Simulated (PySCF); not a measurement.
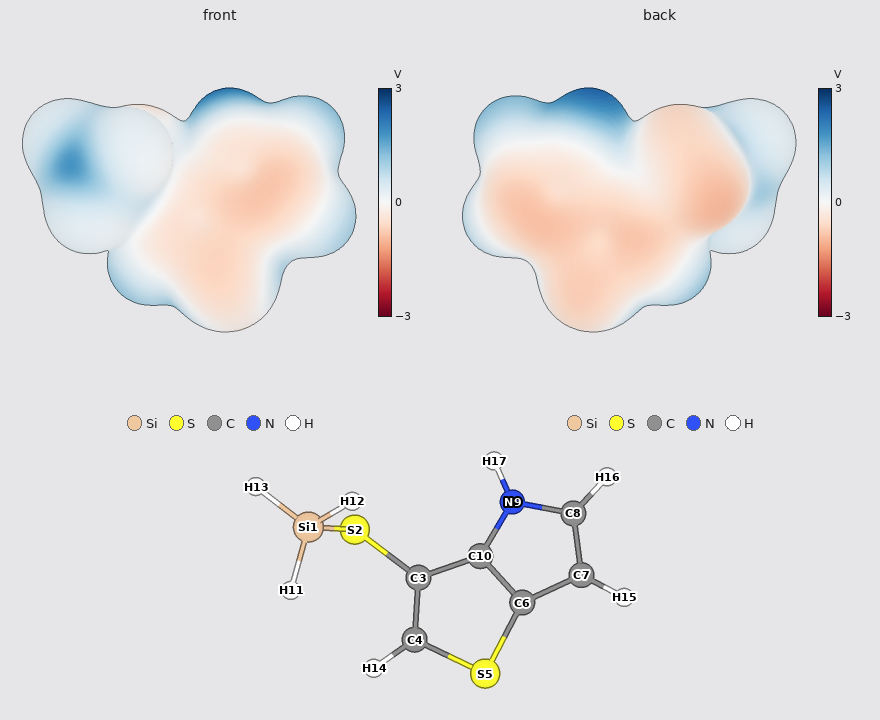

C$_{6}$H$_{7}$NS$_{2}$Si. The molecular electrostatic potential painted on the density surface at 0.002 e/bohr³, seen from the front and from behind; the colour scale runs from red (negative) to blue (positive). The bare structure is drawn below in the same view.

Geometry: GFN2-xTB.

These are results of PySCF 2.14.0, PBE0/pcSseg-1, SCF density, gas phase, non-relativistic, not measurements.

```tsv
atom	x (Å)	y (Å)	z (Å)
Si	3.2070	0.3196	-0.0857
S	1.7951	0.6600	1.4973
C	0.4753	-0.3567	0.8938
C	0.4839	-1.7166	0.8809
S	-0.9547	-2.4223	0.2112
C	-1.6177	-0.8464	-0.0589
C	-2.7656	-0.2139	-0.5700
C	-2.5396	1.1327	-0.4377
N	-1.3127	1.3514	0.1203
C	-0.7340	0.1478	0.3635
H	3.5223	-1.1019	-0.1190
H	2.5730	0.7456	-1.3280
H	4.3242	1.1583	0.3071
H	1.2633	-2.3632	1.2313
H	-3.6379	-0.6816	-0.9777
H	-3.1746	1.9533	-0.7075
H	-0.9143	2.2461	0.3493
```

Question: Which sites attract a positive test charge, and which a negative one?

Answer: A positive charge is drawn to the negative regions and a negative charge to the positive ones. The most negative region (about −0.9 V) lies over S2, C6 and C7, the most positive (about +2.3 V) over H17.

Question: What dipole moment does the calculation give?

Answer: Its dipole moment is 2.08 D.

Run time: the PBE0/pcSseg-1 NMR shielding run behind this (17 atoms in its input) took 43 s (wall time) on one thread of Intel Xeon 6975P-C, with a peak memory of 1.1 GiB. The host was shared with other jobs, which can slow a run.
